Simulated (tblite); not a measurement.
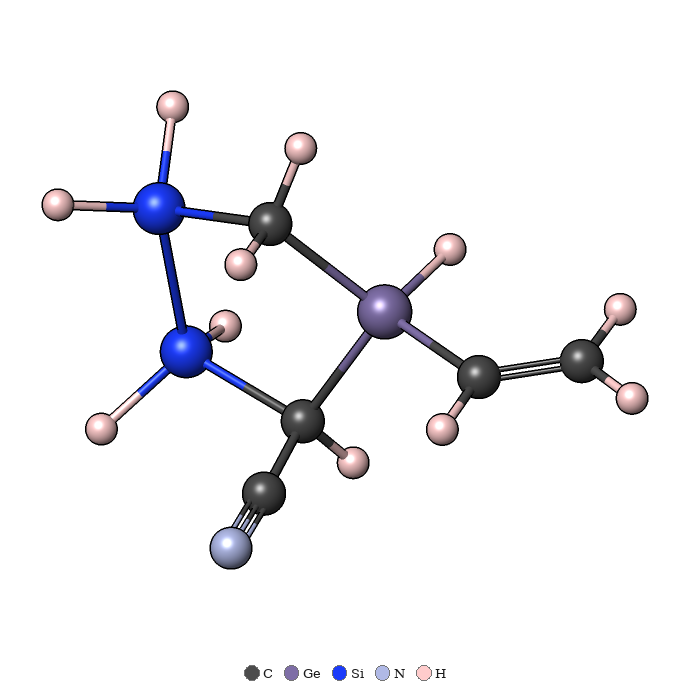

The picture comes from a calculation with tblite.

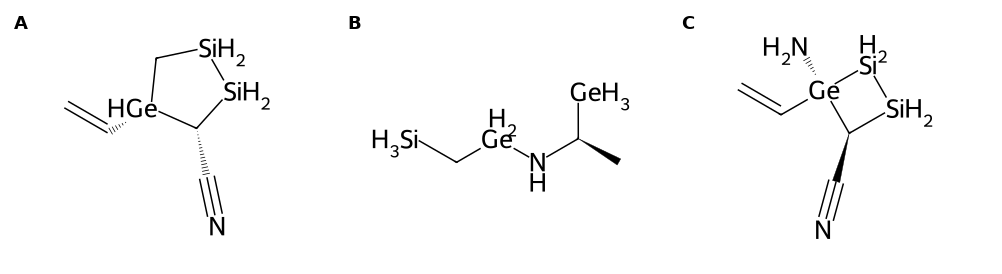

**The first picture shows one of the molecules drawn in the second. Which?**

A, `C=[CH][Ge@@H]1[CH2][SiH2][SiH2][C@@H]1C#N`.

Timing: 3 timed runs behind this (inputs of 19 to 22 atoms) took 2 to 2.1 s of wall time each, on one thread of Arm Neoverse N1. The hosts were shared with other jobs, which can slow a run.
